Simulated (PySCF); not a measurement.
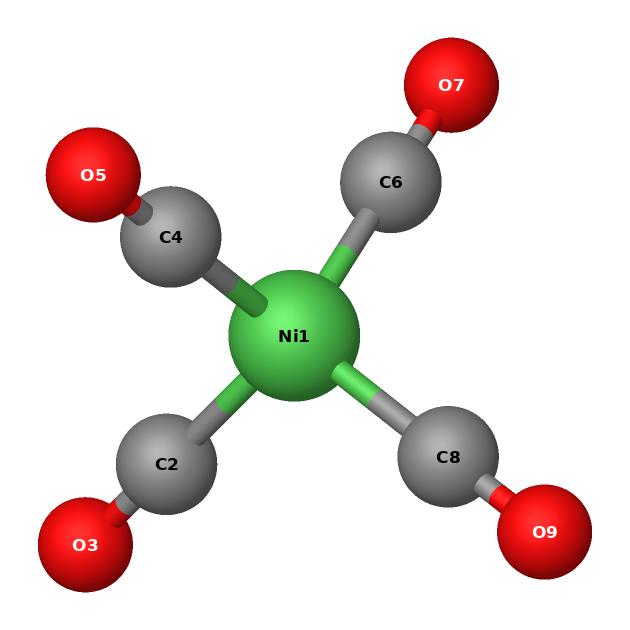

Every bond is drawn as one stick. Charge 0, singlet. The computed structure is the end point of a PBE0-D3(BJ)/def2-SVP optimisation. No frequency run is at hand to confirm it as a minimum. Computed with PBE0/pcSseg-1 (pcSseg-2 on Ni) (PySCF 2.14.0).

List the Mayer bond orders of Ni1–C4, Ni1–C2, C4–O5, C2–O3 (one bond of each equivalent set). Atoms whose distances differ by more than 0.02 Å in this geometry are listed apart.

```
  bond  Mayer order  length (Å)
Ni1–C4         1.04       1.809
Ni1–C2         1.03       1.811
 C4–O5         2.33       1.138
 C2–O3         2.33       1.138
```

The PySCF run behind this (9 atoms in its input) needed 39 s of wall time on one thread (processor not recorded).
